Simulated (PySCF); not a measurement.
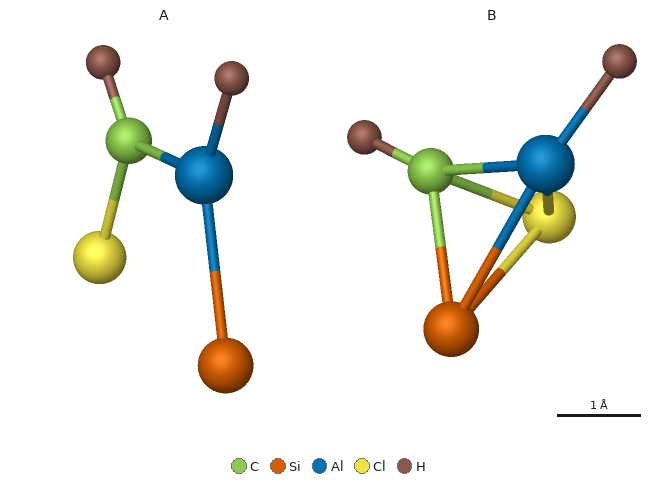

Two geometries of CH2AlClSi, drawn at one scale. One is the start of a relaxation, the other its converged end. The picture is a ball-and-stick view, seen from a free direction.

Level of theory: RKS PBE-D4/def2-SVP, density fitting in PySCF 2.14.0. 

Question: Which geometry has the lower energy?

Answer: Structure B is the relaxed one. Over 29 geometry steps the energy falls by 38.9 kcal/mol. The largest move after the best rigid fit is that of the Cl atom, 1.57 Å. By element the largest moves are Cl 1.57 Å, Si 1.47 Å, H 1.22 Å, C 0.63 Å, Al 0.28 Å. Near-neighbour distances that change, for instance: C–Si 3.367 → 2.003 Å, Cl–Si 3.286 → 2.490 Å, Al–Cl 3.080 → 2.646 Å, C–Cl 1.770 → 1.932 Å. New bonds form, among them: Cl–Si (3.29 → 2.49 Å). Among the angles between lasting bonds that change: C–Al–Si 105.2° → 52.4°, Si–Al–H 138.6° → 172.9°, Al–C–Cl 113.7° → 85.4°. Cost: 3 min on 2 threads of Intel Xeon @ 2.60GHz (shared host).
